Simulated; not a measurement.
C2H8N2: geometry relaxation

- system: C2H8N2, SMILES CNNC
- method: HF/3-21G, RHF

The geometry comes from this level: PBE0-D4/def2-TZVP. Figures and captions count atoms from 1; the log counts them from 0 in places.

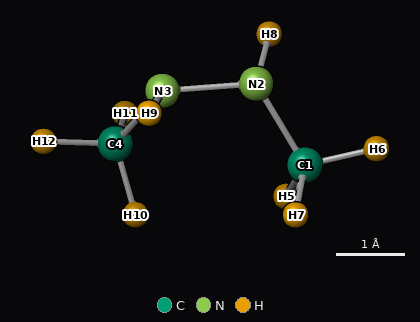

**Figure 1.** The structure as given in the input (ball-and-stick view, seen at a tilt; atoms are numbered from 1 in the order of the input). Bond lengths as drawn: C–H 1.09 to 1.10 Å, C–N 1.45 Å, H–N 1.01 Å and N–N 1.41 Å.

### The input
```yaml
basis:
  gaussian: {orbitals: 3-21G.json}
crystal:
  periodic: [false, false, false]
  atoms:
    - {symbol: C, position_ang: [-1.080800, 0.964670, -0.249390]}
    - {symbol: "N", position_ang: [-0.854860, -0.036820, 0.772500]}
    - {symbol: N, position_ang: [0.460130, -0.508810, 0.926440]}
    - {symbol: C, position_ang: [1.204520, -0.793650, -0.283120]}
    - {symbol: H, position_ang: [-0.832040, 0.656880, -1.275390]}
    - {symbol: H, position_ang: [-2.137250, 1.240970, -0.226540]}
    - {symbol: H, position_ang: [-0.500310, 1.861790, -0.015120]}
    - {symbol: H, position_ang: [-1.456830, -0.837870, 0.635930]}
    - {symbol: H, position_ang: [0.957460, 0.147610, 1.513360]}
    - {symbol: H, position_ang: [1.351280, 0.060870, -0.959530]}
    - {symbol: H, position_ang: [0.699840, -1.586040, -0.843560]}
    - {symbol: H, position_ang: [2.188870, -1.169600, 0.004410]}
hamiltonian: {xc: hf}
relax: {f_tol: 0.002}
output: {orbitals: {seedname: orbitals}}
```

Launch command:
```bash
dft run in.yaml --threads 1 --pin off --max-ram 3480MiB --events-out events.jsonl --progress --plain --runs-dir runs
```

### What the program printed
```
The last accepted step is kept in runs//last_step.txt (removed where the run ends without a failure and the disk answers)
Functional definition: HF
  name "HF"
  exchange = exact_x
  correlation = 0
734 factors; integrals over basis functions are off by at most 4.9e-4 eV
mean field evaluation 1: about -5119.1783 eV, gradient 2.2e1 eV
mean field evaluation 2: about -5119.1709 eV, gradient 2.2e1 eV
mean field evaluation 4: about -5120.4240 eV, gradient 2.2e0 eV
mean field evaluation 8: about -5120.4388 eV, gradient 8.4e-3 eV
mean field -5120.43878289 eV, -188.1726545132 hartree, gradient 2.4e-5 eV, S^2 0.000000; 0 other end points of the search recorded, 0 dependent functions left out
the calculation of the forces begins
reference -5120.43878289 eV, -188.1726545132 hartree; 17, 17 occupied and 35, 35 virtual orbitals, 734 factors
relax step   1: F+E_penalty+E_count = -5120.43878289 eV  Δ(F+E_penalty+E_count) = +0.000e0 eV  max|allowed force component| = 1.583e0 eV/Å  Δτ_max = 0.0000 Å  (27 SCF iters, accepted)
these checks for a lower state are left out or cut short: starts, cluster_reference, orbital_swaps, neighbouring_geometries, increment
734 factors; integrals over basis functions are off by at most 5.0e-4 eV
mean field -5120.51458113 eV, -188.1754400472 hartree, gradient 4.9e-5 eV, S^2 0.000000; 0 other end points of the search recorded, 0 dependent functions left out
the calculation of the forces begins
reference -5120.51458113 eV, -188.1754400472 hartree; 17, 17 occupied and 35, 35 virtual orbitals, 734 factors
relax step   2: F+E_penalty+E_count = -5120.51458113 eV  Δ(F+E_penalty+E_count) = -7.580e-2 eV  max|allowed force component| = 4.034e-1 eV/Å  Δτ_max = 0.0865 Å  (21 SCF iters, accepted)
these checks for a lower state are left out or cut short: starts, cluster_reference, orbital_swaps, neighbouring_geometries, increment
734 factors; integrals over basis functions are off by at most 5.1e-4 eV
mean field evaluation 16: about -5120.5242 eV, gradient 1.5e0 eV
mean field -5120.52293999 eV, -188.1757472297 hartree, gradient 4.5e-5 eV, S^2 0.000000; 0 other end points of the search recorded, 0 dependent functions left out
the calculation of the forces begins
reference -5120.52293999 eV, -188.1757472297 hartree; 17, 17 occupied and 35, 35 virtual orbitals, 734 factors
relax step   3: F+E_penalty+E_count = -5120.52293999 eV  Δ(F+E_penalty+E_count) = -8.359e-3 eV  max|allowed force component| = 6.658e-2 eV/Å  Δτ_max = 0.0286 Å  (22 SCF iters, accepted)
these checks for a lower state are left out or cut short: starts, cluster_reference, orbital_swaps, neighbouring_geometries, increment
734 factors; integrals over basis functions are off by at most 5.1e-4 eV
mean field -5120.52344527 eV, -188.1757657982 hartree, gradient 4.5e-5 eV, S^2 0.000000; 0 other end points of the search recorded, 0 dependent functions left out
the calculation of the forces begins
reference -5120.52344527 eV, -188.1757657982 hartree; 17, 17 occupied and 35, 35 virtual orbitals, 734 factors
relax step   4: F+E_penalty+E_count = -5120.52344527 eV  Δ(F+E_penalty+E_count) = -5.053e-4 eV  max|allowed force component| = 3.733e-2 eV/Å  Δτ_max = 0.0067 Å  (23 SCF iters, accepted)
these checks for a lower state are left out or cut short: starts, cluster_reference, orbital_swaps, neighbouring_geometries, increment
734 factors; integrals over basis functions are off by at most 5.1e-4 eV
mean field -5120.52354790 eV, -188.1757695698 hartree, gradient 4.5e-5 eV, S^2 0.000000; 0 other end points of the search recorded, 0 dependent functions left out
the calculation of the forces begins
reference -5120.52354790 eV, -188.1757695698 hartree; 17, 17 occupied and 35, 35 virtual orbitals, 734 factors
relax step   5: F+E_penalty+E_count = -5120.52354790 eV  Δ(F+E_penalty+E_count) = -1.026e-4 eV  max|allowed force component| = 1.544e-2 eV/Å  Δτ_max = 0.0050 Å  (23 SCF iters, accepted)
these checks for a lower state are left out or cut short: starts, cluster_reference, orbital_swaps, neighbouring_geometries, increment
734 factors; integrals over basis functions are off by at most 5.1e-4 eV
mean field evaluation 32: about -5120.5330 eV, gradient 4.1e-4 eV
mean field -5120.52358109 eV, -188.1757707893 hartree, gradient 4.5e-5 eV, S^2 0.000000; 0 other end points of the search recorded, 0 dependent functions left out
the calculation of the forces begins
reference -5120.52358109 eV, -188.1757707893 hartree; 17, 17 occupied and 35, 35 virtual orbitals, 734 factors
relax step   6: F+E_penalty+E_count = -5120.52358109 eV  Δ(F+E_penalty+E_count) = -3.319e-5 eV  max|allowed force component| = 7.355e-3 eV/Å  Δτ_max = 0.0075 Å  (23 SCF iters, accepted)
these checks for a lower state are left out or cut short: starts, cluster_reference, orbital_swaps, neighbouring_geometries, increment
734 factors; integrals over basis functions are off by at most 5.1e-4 eV
mean field -5120.52359508 eV, -188.1757713035 hartree, gradient 4.5e-5 eV, S^2 0.000000; 0 other end points of the search recorded, 0 dependent functions left out
the calculation of the forces begins
reference -5120.52359508 eV, -188.1757713035 hartree; 17, 17 occupied and 35, 35 virtual orbitals, 734 factors
relax step   7: F+E_penalty+E_count = -5120.52359508 eV  Δ(F+E_penalty+E_count) = -1.399e-5 eV  max|allowed force component| = 8.348e-4 eV/Å  Δτ_max = 0.0014 Å  (23 SCF iters, accepted)
```

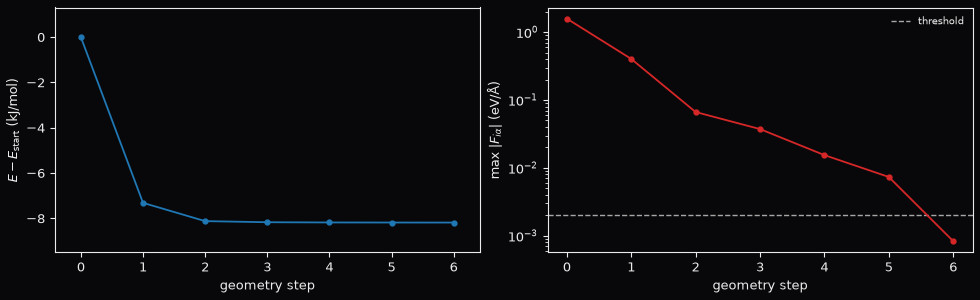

**Figure 2.** Progress of the relaxation, step by step (the first geometry is step 0 here and step 1 in the log).

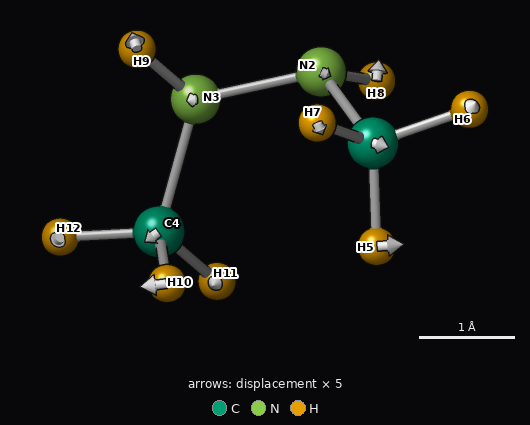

**Figure 3.** The starting structure with the displacements as white arrows, magnified 5 times (ball-and-stick view, seen at a tilt). The two geometries are laid on each other by the best rigid fit. The energy falls by 8.18 kJ/mol in 6 geometry steps. Largest force component: 1.6 eV/Å at the start, 0.00084 eV/Å at the end. The largest moves after the best rigid fit, 0.061 Å, are those of H5 and H10. By element the largest moves are H 0.061 Å, C 0.040 Å, N 0.025 Å. Distances before and after: N2–N3 1.406 → 1.439 Å, C1–N2 1.449 → 1.471 Å, C1–H5 1.100 → 1.088 Å, C1–H6 1.092 → 1.083 Å. Among the angles that change: C1–N2–H8 111.1° → 113.8°. (Atoms are counted from 1 in the order of the input.)

```
734 factors; integrals over basis functions are off by at most 5.1e-4 eV
mean field -5120.52359508 eV, -188.1757713035 hartree, gradient 4.5e-5 eV, S^2 0.000000; 1 other end points of the search recorded, 0 dependent functions left out
the calculation of the forces begins
reference -5120.52359508 eV, -188.1757713035 hartree; 17, 17 occupied and 35, 35 virtual orbitals, 734 factors
Total energy: -5120.52359508 eV, -188.1757713035 hartree
Atom 0 at    -1.110060     0.980420    -0.270840 Å, force     0.000514    -0.000830     0.000642 eV/Å
Atom 1 at    -0.873338    -0.043595     0.757859 Å, force    -0.000117     0.000212    -0.000472 eV/Å
Atom 2 at     0.481891    -0.497493     0.926959 Å, force     0.000329     0.000072    -0.000407 eV/Å
Atom 3 at     1.241698    -0.798463    -0.295734 Å, force    -0.000835     0.000392     0.000723 eV/Å
Atom 4 at    -0.890797     0.664114    -1.288040 Å, force    -0.000098     0.000241    -0.000222 eV/Å
Atom 5 at    -2.151460     1.272042    -0.219203 Å, force    -0.000240    -0.000109    -0.000227 eV/Å
Atom 6 at    -0.505446     1.848732    -0.042259 Å, force     0.000236     0.000178     0.000042 eV/Å
Atom 7 at    -1.475505    -0.841152     0.680836 Å, force     0.000029     0.000101     0.000243 eV/Å
Atom 8 at     0.955945     0.122976     1.555389 Å, force    -0.000113    -0.000216     0.000108 eV/Å
Atom 9 at     1.410586     0.054375    -0.949162 Å, force     0.000209    -0.000088    -0.000257 eV/Å
Atom 10 at     0.713689    -1.560888    -0.854023 Å, force    -0.000207    -0.000138    -0.000164 eV/Å
Atom 11 at     2.202808    -1.201067    -0.001792 Å, force     0.000293     0.000185    -0.000009 eV/Å
Dipole moment:     0.083902     0.115975    -0.361120 e Å
```

### Trajectory as extended XYZ (Å, eV, eV/Å), 7 frames, from step=1 to step=7
```
12
Properties=species:S:1:pos:R:3:forces:R:3 step=1 energy=-5120.43878
C    -1.0808    0.9647   -0.2494   -0.2010   1.0286  -0.7373
N    -0.8549   -0.0368    0.7725   -1.5827  -0.7423  -0.1487
N     0.4601   -0.5088    0.9264    1.3989   0.4884   0.9393
C     1.2045   -0.7936   -0.2831    0.6112  -0.4622  -1.0271
H    -0.8320    0.6569   -1.2754   -0.1054   0.0920   0.3791
H    -2.1372    1.2410   -0.2265    0.3254  -0.0799  -0.0083
H    -0.5003    1.8618   -0.0151   -0.1739  -0.3018  -0.0831
H    -1.4568   -0.8379    0.6359    0.0770   0.2751   0.2997
H     0.9575    0.1476    1.5134   -0.1546  -0.3825   0.0347
H     1.3513    0.0609   -0.9595   -0.0448  -0.2995   0.2672
H     0.6998   -1.5860   -0.8436    0.1521   0.2718   0.1769
H     2.1889   -1.1696    0.0044   -0.3020   0.1123  -0.0924
12
Properties=species:S:1:pos:R:3:forces:R:3 step=2 energy=-5120.51458
C    -1.1219    0.9901   -0.2591    0.0282   0.3132  -0.2997
N    -0.8665   -0.0413    0.7472   -0.3948  -0.2365   0.0067
N     0.4803   -0.4926    0.9152    0.3247   0.1397   0.2947
C     1.2490   -0.8145   -0.2878    0.1352  -0.0875  -0.4034
H    -0.9076    0.6970   -1.2883    0.0058  -0.0117   0.1095
H    -2.1693    1.2689   -0.2011    0.0823  -0.0467   0.0273
H    -0.5316    1.8728   -0.0303   -0.0402  -0.1242   0.0230
H    -1.4751   -0.8379    0.6569    0.1538   0.1197   0.0992
H     0.9656    0.1336    1.5360   -0.1638  -0.1336  -0.0559
H     1.4302    0.0254   -0.9609   -0.0507  -0.0504   0.0838
H     0.7357   -1.5907   -0.8481    0.0112   0.0841   0.1019
H     2.2113   -1.2108    0.0203   -0.0917   0.0338   0.0127
12
Properties=species:S:1:pos:R:3:forces:R:3 step=3 energy=-5120.52294
C    -1.1112    0.9844   -0.2674   -0.0141   0.0322  -0.0666
N    -0.8717   -0.0452    0.7529   -0.0394   0.0528   0.0236
N     0.4821   -0.4932    0.9236    0.0330  -0.0616   0.0037
C     1.2418   -0.8038   -0.2949    0.0437   0.0087  -0.0607
H    -0.8847    0.6799   -1.2875   -0.0064  -0.0110   0.0247
H    -2.1553    1.2671   -0.2192   -0.0020  -0.0042   0.0002
H    -0.5167    1.8582   -0.0324    0.0099  -0.0148   0.0242
H    -1.4776   -0.8401    0.6770    0.0395  -0.0065   0.0064
H     0.9595    0.1240    1.5529   -0.0392   0.0069  -0.0076
H     1.4069    0.0419   -0.9600   -0.0055  -0.0055   0.0267
H     0.7212   -1.5756   -0.8476   -0.0207   0.0000   0.0219
H     2.2056   -1.1975    0.0025    0.0011   0.0031   0.0033
12
Properties=species:S:1:pos:R:3:forces:R:3 step=4 energy=-5120.52344
C    -1.1105    0.9832   -0.2696    0.0045   0.0003  -0.0093
N    -0.8721   -0.0439    0.7547   -0.0212   0.0313   0.0159
N     0.4820   -0.4953    0.9243    0.0169  -0.0373   0.0027
C     1.2420   -0.8015   -0.2962   -0.0003   0.0056  -0.0088
H    -0.8847    0.6732   -1.2873   -0.0026  -0.0008  -0.0013
H    -2.1538    1.2685   -0.2217   -0.0007  -0.0001   0.0024
H    -0.5120    1.8540   -0.0344    0.0012   0.0025  -0.0006
H    -1.4762   -0.8397    0.6806    0.0015  -0.0157  -0.0055
H     0.9569    0.1218    1.5547   -0.0012   0.0162   0.0041
H     1.4060    0.0473   -0.9561    0.0028   0.0010   0.0005
H     0.7172   -1.5704   -0.8485   -0.0006  -0.0015  -0.0023
H     2.2055   -1.1971   -0.0007   -0.0003  -0.0014   0.0021
12
Properties=species:S:1:pos:R:3:forces:R:3 step=5 energy=-5120.52355
C    -1.1098    0.9820   -0.2704   -0.0013  -0.0035   0.0029
N    -0.8726   -0.0434    0.7565   -0.0127   0.0128   0.0059
N     0.4818   -0.4968    0.9255    0.0108  -0.0154   0.0023
C     1.2415   -0.8000   -0.2964   -0.0004   0.0011   0.0045
H    -0.8863    0.6688   -1.2876   -0.0001   0.0005  -0.0021
H    -2.1524    1.2695   -0.2214   -0.0001   0.0020   0.0007
H    -0.5090    1.8519   -0.0377   -0.0003   0.0003  -0.0033
H    -1.4759   -0.8400    0.6817   -0.0037  -0.0055  -0.0062
H     0.9561    0.1215    1.5555    0.0051   0.0074   0.0000
H     1.4070    0.0509   -0.9532    0.0010   0.0007  -0.0018
H     0.7155   -1.5665   -0.8510    0.0017   0.0016  -0.0025
H     2.2043   -1.1979   -0.0016    0.0001  -0.0020  -0.0006
12
Properties=species:S:1:pos:R:3:forces:R:3 step=6 energy=-5120.52358
C    -1.1104    0.9800   -0.2707    0.0026   0.0064  -0.0038
N    -0.8735   -0.0439    0.7578    0.0038   0.0020  -0.0007
N     0.4820   -0.4972    0.9272   -0.0029  -0.0008  -0.0032
C     1.2419   -0.7982   -0.2953    0.0000  -0.0028  -0.0074
H    -0.8916    0.6640   -1.2882   -0.0047  -0.0027   0.0012
H    -2.1514    1.2729   -0.2182   -0.0002  -0.0049  -0.0030
H    -0.5052    1.8480   -0.0430    0.0041   0.0029   0.0046
H    -1.4750   -0.8418    0.6801   -0.0042  -0.0049   0.0017
H     0.9557    0.1240    1.5549    0.0025   0.0026   0.0057
H     1.4113    0.0544   -0.9489    0.0035   0.0009   0.0043
H     0.7136   -1.5599   -0.8542   -0.0051  -0.0044   0.0001
H     2.2025   -1.2024   -0.0015    0.0008   0.0057   0.0006
12
Properties=species:S:1:pos:R:3:forces:R:3 step=7 energy=-5120.52359
C    -1.1101    0.9804   -0.2708    0.0005  -0.0008   0.0006
N    -0.8733   -0.0436    0.7579   -0.0001   0.0002  -0.0005
N     0.4819   -0.4975    0.9270    0.0003   0.0001  -0.0004
C     1.2417   -0.7985   -0.2957   -0.0008   0.0004   0.0007
H    -0.8908    0.6641   -1.2880   -0.0001   0.0002  -0.0002
H    -2.1515    1.2720   -0.2192   -0.0002  -0.0001  -0.0002
H    -0.5054    1.8487   -0.0423    0.0002   0.0002   0.0000
H    -1.4755   -0.8412    0.6808    0.0000   0.0001   0.0002
H     0.9559    0.1230    1.5554   -0.0001  -0.0002   0.0001
H     1.4106    0.0544   -0.9492    0.0002  -0.0001  -0.0003
H     0.7137   -1.5609   -0.8540   -0.0002  -0.0001  -0.0002
H     2.2028   -1.2011   -0.0018    0.0003   0.0002   0.0000
```

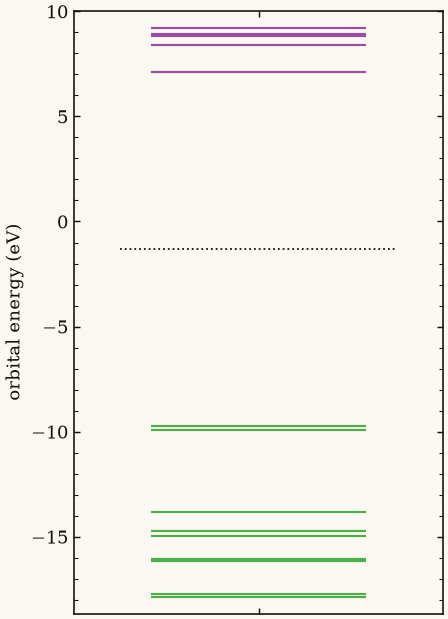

**Figure 4.** Orbital energies near the frontier; the dotted line parts filled from empty levels, and levels within 0.02 eV of each other stand side by side. Highest filled −9.72 eV, lowest empty 7.13 eV, 16.85 eV apart.

### Results in brief

```tsv
quantity	value
outcome	converged
total energy	−188.175771 hartree
basis functions	52
largest force	0.001 eV/Å
SCF solution under orbital rotations	stable
HOMO	−9.72 eV
LUMO	7.13 eV
dipole moment	1.87 D
hardware	1 thread of Intel Xeon (Granite Rapids), 12 GiB of memory available, shared host
wall time	5.7 s
peak memory	0.12 GiB
```
